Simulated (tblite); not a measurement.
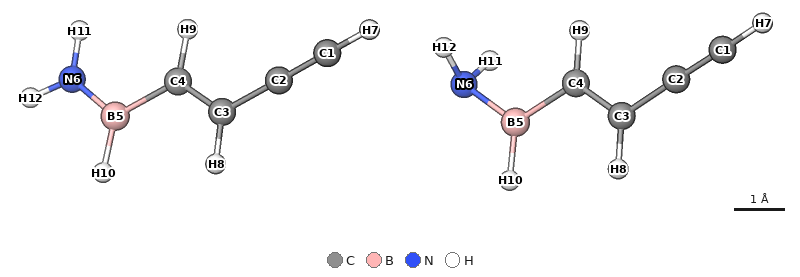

Two geometries of C₄H₆BN, drawn at one scale. One is the start of a relaxation, the other its converged end. Style: ball-and-stick. Shown at a tilt.

Level of theory: GFN2-xTB geometry optimisation, gas phase (tblite). 

Which one is relaxed?

The left one is the relaxed one. The largest move after the best rigid fit is that of H12, 1.41 Å. By element the largest moves are H 1.41 Å, N 0.21 Å, B 0.13 Å, C 0.12 Å. Some distances before and after: B5–N6 1.528 → 1.385 Å, N6–H11 1.044 → 1.007 Å, C2–C3 1.436 → 1.408 Å, C4–B5 1.577 → 1.554 Å. Bond angles that change, for instance: B5–N6–H12 107.0° → 124.1°, B5–N6–H11 107.5° → 123.2°, H11–N6–H12 107.5° → 112.7°. Over 121 geometry steps the energy falls by 1.191 eV. Cost: 0.82 s on 1 thread of Arm Neoverse N1, on a shared host.
